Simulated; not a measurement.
# Relaxation around In on the Si site in SiC

In on the Si site in SiC, a crystal with space group F4̄3m: charge state +1, in a supercell of 54 atoms. The atoms were relaxed with r²SCAN.

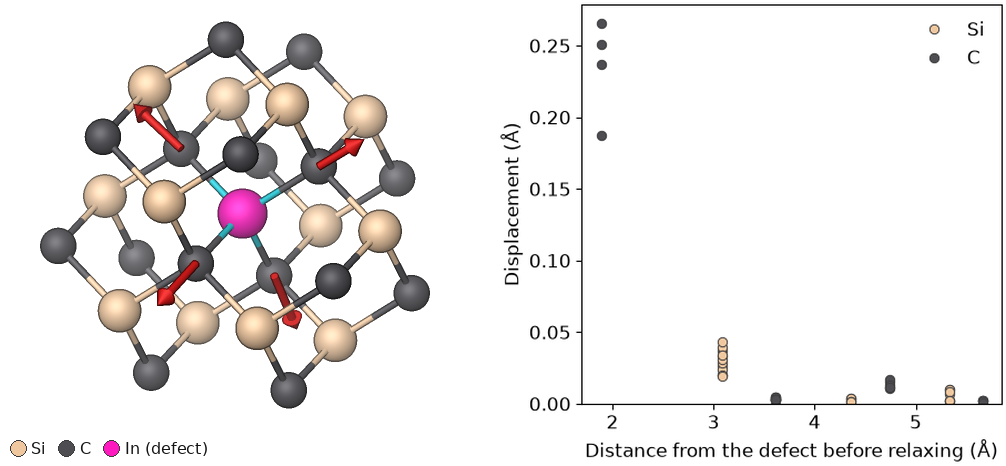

Left: the surroundings of the defect before relaxing, with arrows 6 times as long as the displacements. Right: how far each other atom moves.

The nearest neighbours of the In atom are four C. Their distance from it grows from 1.89 to 2.12 Å on average. They don't all do so alike: afterwards they lie between 2.07 and 2.15 Å away. The largest displacement of another atom is 0.27 Å; beyond 4.6 Å, half the shortest distance between a defect and its periodic image, no atom moves by more than 0.02 Å.

Cost of the run (relaxation of atoms, r2SCAN, InSi26C27, 54 atoms, charge +1, k-mesh 2×2×2, cutoff 500 eV): 7 min of wall time on 4 threads of Arm Neoverse V1, shared host.
